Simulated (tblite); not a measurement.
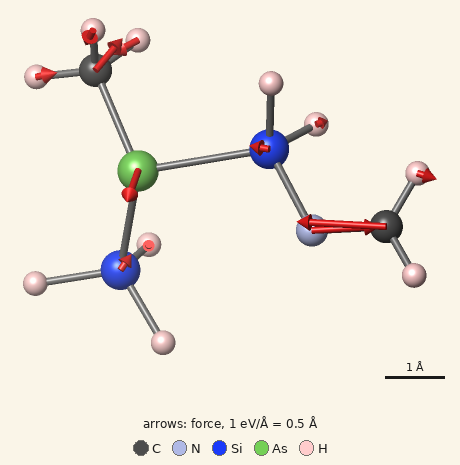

Starting geometry of C2H10AsNSi2 with the computed forces as red arrows. Style: ball-and-stick. Shown at a tilt.

Method: GFN2-xTB geometry optimisation, gas phase (tblite 0.8.0). 

**What follows when this structure is relaxed?**

It isn't relaxed: the largest force vector, on a C atom, is 3.17 eV/Å. The final displacements have little in common with the starting forces (cosine between the two patterns 0.17). An H atom moves most after the best rigid fit: 1.80 Å. Largest moves by element: H 1.80 Å, C 0.72 Å, Si 0.64 Å, N 0.59 Å, As 0.51 Å. Among the contacts that change: C–N 1.296 → 1.247 Å, C–H 1.136 → 1.090 Å, N–Si 1.757 → 1.719 Å, As–C 1.956 → 1.983 Å. Bond angles that change, for instance: Si–As–Si 113.2° → 97.7°, C–N–Si 117.9° → 133.4°, C–As–Si 111.7° → 96.9°. Among other motions, groups turn about N–Si by about 65°. Over 187 geometry steps the energy falls by 79.3 kJ/mol.

Timing: the GFN2-xTB geometry optimisation behind this (16 atoms in its input) took 2.5 s on one thread of Arm Neoverse N1, with a peak memory of 0.18 GiB. The host was shared with other jobs, which can slow a run.
